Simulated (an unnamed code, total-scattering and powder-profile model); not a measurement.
## Cell from a noisy scan: SrCuS2

Simulated profile: kinematic lines, pseudo-Voigt shape with a Gaussian part from the instrument and a Lorentzian part 0.9λ/(D cos θ) + 4ε tan θ from the sample; no absorption or asymmetry.

Set-up: Cu Kα1+Kα2 X-rays, λ = 1.5406 Å (Kα1); 10° to 50° in steps of 0.013°; instrument width H² = U tan²θ + V tan θ + W with U = 0.0267, V = -0.00461, W = 0.00357 deg²; strongest peak 10000 counts, Poisson noise, background 1 % of it at low angle. The phase is pure SrCuS2. A made-up structure: cell and coordinates come from a PBEsol relaxation of a made-up starting structure. Peaks picked from the smoothed scan:

```csv
2θ (°),height,FWHM (°)
18.536,16.4,0.100
21.636,4.0,0.110
22.128,39.1,0.120
25.784,51.7,0.131
27.043,27.6,0.135
27.949,5.8,0.142
29.668,100.0,0.148
31.940,5.3,0.155
32.535,4.8,0.156
34.316,2.5,0.173
37.674,20.7,0.289
39.616,45.0,0.212
42.681,7.4,0.209
44.066,20.4,0.218
44.479,14.9,0.169
45.851,5.0,0.212
47.458,3.9,0.135
47.891,10.6,0.238
49.154,1.4,0.226
```

Picked widths are read at half the prominence, so those of peaks with close neighbours or at the end of the range are artefacts. Each line has a Kα2 partner, which isn't picked apart here.

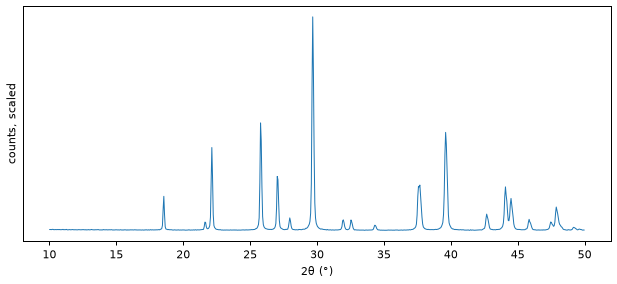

**Task.** Index the well-separated peaks and refine the cell.

On orthorhombic axes (1/d² = h²/a² + k²/b² + l²/c²) the peaks free of neighbours at other d are 18.536° = 040, 21.636° = 021, 22.128° = 110, 25.784° = 130, 27.043° = 041, 27.949° = 060, 29.668° = 111, 31.940° = 150, 32.535° = 131, 34.316° = 061, 42.681° = 081, 45.851° = 112. Least squares on the picked positions gives a = 4.1061 Å, b = 19.1372 Å, c = 4.5445 Å, r.m.s. 0.0040° in 2θ. The other picked peaks are weak, overlap or lie at the end of the range, and are left out of the fit. Where Kα1 and Kα2 aren't resolved the maximum lies above the Kα1 position, which biases the cell low.

The simulation used a = 4.1069 Å, b = 19.1413 Å, c = 4.5458 Å in Cmcm, with microstrain 0.001; 25 lines above 0.2 % of the strongest lie in the range and 19 maxima were picked. The fitted edges miss the true ones by up to 0.0041 Å.

All indices obey h+k=2n, so the lattice is C-centred (C). Further conditions: h0l: l=2n (conditions on zones mark glide planes, those on rows screw axes). Absences alone leave Cmc2_1, C2cm and Cmcm; intensities must choose among them.

Cost of the run (unnamed code, cell relaxation, PBEsol, spin-polarised, SrCuS2, 8 atoms, k-mesh 7×7×6, cutoff 420 eV): 94 s of wall time on 4 threads of Arm Neoverse V2, shared host.

[Logs are printed without paths, hosts, clocks, repeated set-up lines and the standing remarks that a program may print on its own settings, such as how far it seeks lower states.]

[A formula made up here can match a known compound.]
